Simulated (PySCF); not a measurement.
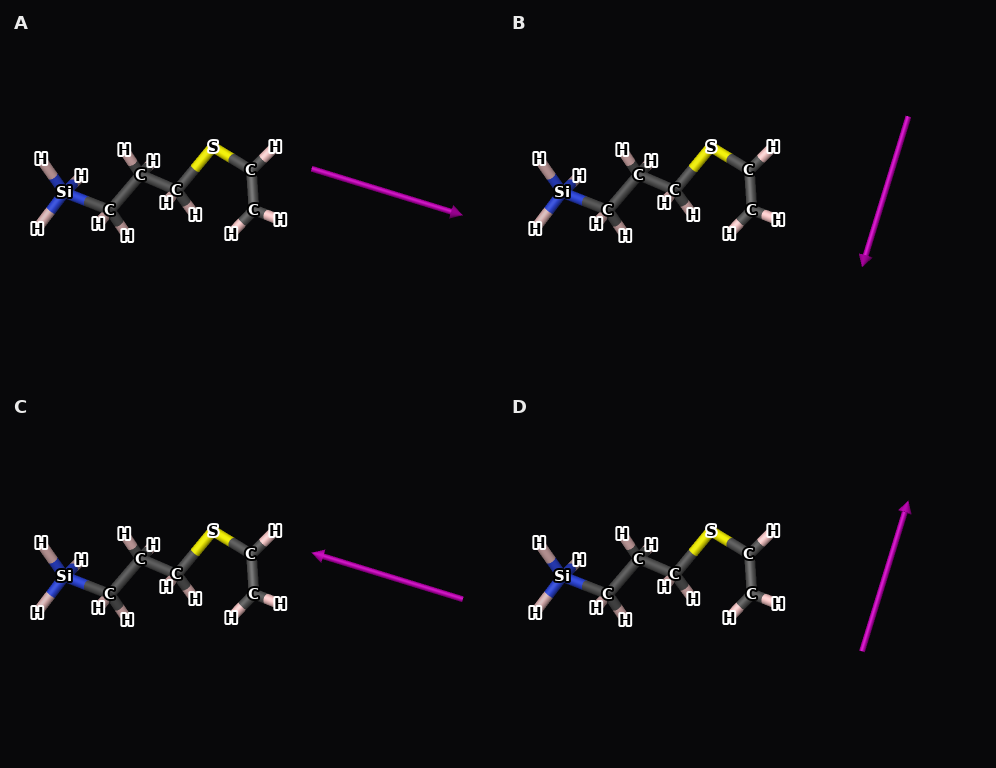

The same molecule four times, each with an arrow. Computed geometry: GFN2-xTB optimisation. No frequency run is at hand to confirm it as a minimum. Level of theory: PBE0/pcSseg-1, gas phase (PySCF 2.14.0).

Question: Which arrow points along the dipole moment, from the negative to the positive end?

Answer: B. The dipole moment is 1.34 D.

The geometry is semi-empirical. Around Si such bond lengths and angles can be off by a tenth of an ångström or more and by several degrees, and values that hang on the shape move with them.

The PBE0/pcSseg-1 NMR shielding run behind this (19 atoms in its input) took 31 s on one thread of Arm Neoverse V2, with a peak memory of 0.79 GiB. The host was shared, so the time is rough.
